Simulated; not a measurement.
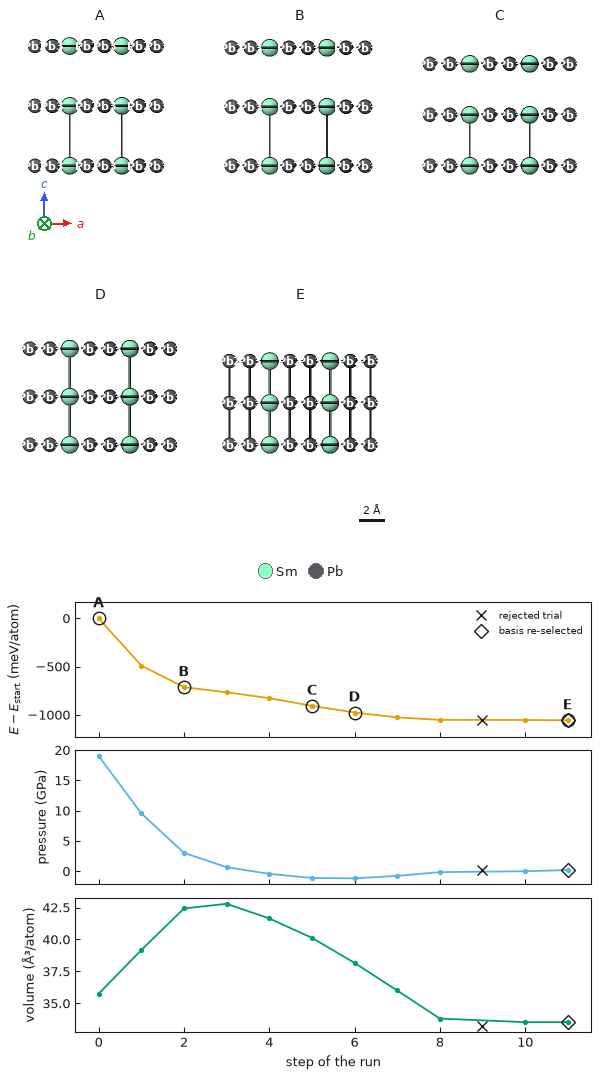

Frames of a relaxation of a crystal of SmPb₂ (a generated structure, set up in P6/mmm) (coarse preliminary run), marked on the history of the run. A ball-and-stick model of the cell of the calculation, repeated 1 × 1 × 2 with one cell outlined, seen along the b axis.

These are results of an electronic-structure code, DFT PBE, scalar-relativistic, plane waves, PAW; 4f electrons in the core of a trivalent norm-conserving potential, not measurements.

Input
```yaml
crystal:
  lattice:
    - [4.99421459, 0.0, 0.0]
    - [-2.49710729, 4.3251167, 0.0]
    - [0.0, 0.0, 4.96611937]
  atoms:
    - { symbol: Sm, position: [0.0, 0.0, 0.0] }
    - { symbol: Pb, position: [0.33333333, 0.66666667, 0.0] }
    - { symbol: Pb, position: [0.66666667, 0.33333333, 0.0] }
basis:
  ecutwfc: 690
kpoints:
  mp_grid: { grid: [6, 6, 4] }
hamiltonian:
  xc: pbe
  pseudopotentials:
    kind: paw
    paw: { Sm: "pseudopotentials/pbe/nc/lanthanide_3plus/Sm.nc.paw" }
scf:
  occupations: { method: gaussian, width: 0.1 }
  lower_state_search: "off"
output:
  forces: true
  stress: true
  eigenvalues: true
relax:
  adjacent_minimum: "off"
  f_tol: 0.04
  max_steps: 70
  cell: { stress_tol: 0.4 }
```

Launched with:
```bash
dft run input.yaml --threads 1 --pin off --max-ram 2560MiB --backend cpu --events-out ev --progress --plain --runs-dir out
```

What happens along the run?

After 9 accepted moves (11 points after the start) the energy has fallen by 1057 meV per atom. All forces vanish by symmetry, so only the cell relaxes. Pressure: 19.04 GPa at the start and 0.19 GPa at the end. The line search rejected the trial step at point 9 of the run. At 1 point the geometry stayed and the basis and grid were re-selected for the new cell (energy shift of 4.1 meV per atom at most each time). No atom moves by more than 0.005 Å relative to the cell. The volume changes by −6.2 %, with a = b 4.994 → 5.786 Å (+15.9 %), c 4.966 → 3.470 Å (−30.1 %). Some distances before and after: Sm1–Sm1 4.966 → 3.470 Å, Pb2–Pb2 4.966 → 3.470 Å, Pb2–Pb3 2.883 → 3.340 Å, Sm1–Pb2 2.883 → 3.340 Å. The space group stays P6/mmm (No. 191). Cost: 83 s on 1 thread of Arm Neoverse V1, on a shared host, peak memory 0.45 GiB. From step 0 to 2: volume +18.6 %, energy −713 meV per atom. From step 2 to 5: volume −5.4 %, energy −194 meV per atom. From step 5 to 6: volume −4.9 %, energy −69.1 meV per atom. From step 6 to 11: volume −12.1 %, energy −81.2 meV per atom.
